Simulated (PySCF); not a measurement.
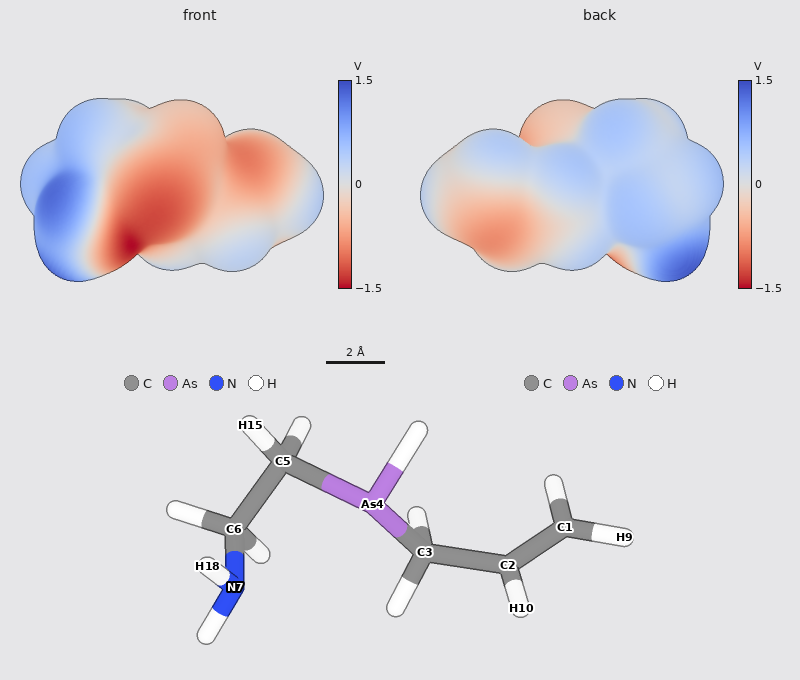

The picture shows: C$_{5}$H$_{12}$AsN (SMILES C=CC[AsH]CCN). The electrostatic potential painted on the density surface at 0.001 e/bohr³, seen from the front and from behind; red is negative and blue positive. The bare structure is drawn below in the same view.

Geometry: GFN2-xTB.

Level of theory: PBE0/6-31G*, SCF density, gas phase, non-relativistic (PySCF).

Input

```
{"job": {"xc": "PBE0", "basis": "6-31G*", "kind": "nmr", "pop": true}, "charge": 0, "multiplicity": 1}
C      3.479692    -0.426556     0.010524
C      2.315970    -1.053292     0.042863
C      1.022410    -0.448754    -0.361097
As    -0.166762    -0.176400     1.219358
C     -1.321316     1.220369     0.397381
C     -2.133617     0.554857    -0.703591
N     -2.496221    -0.778645    -0.241999
H      3.565089     0.588801    -0.343261
H      4.393404    -0.898302     0.330390
H      2.260390    -2.075351     0.403104
H      0.483744    -1.124759    -1.031811
H      1.179370     0.507547    -0.865771
H      0.759563     0.840950     1.861594
H     -0.736028     2.052473     0.001381
H     -1.987684     1.617994     1.168374
H     -1.511571     0.433962    -1.595437
H     -3.005785     1.169305    -0.984744
H     -3.127545    -0.699838     0.551028
H     -2.982909    -1.295110    -0.967981
```

Launched as:

```sh
OMP_NUM_THREADS=1 python ens_run.py task.json out
```

### Describe the electrostatic potential map.

The most negative region (about −1.4 V) lies over As4 and N7, the most positive (about +1.3 V) over H19.

### What dipole moment does the calculation give?

Its dipole moment is 2.83 D.

Time and hardware: the PBE0/6-31G* NMR shielding run behind this (19 atoms in its input) took 48 s (wall time) on one thread of Arm Neoverse N1, with a peak memory of 0.77 GiB. The host was shared with other jobs, which can slow a run.
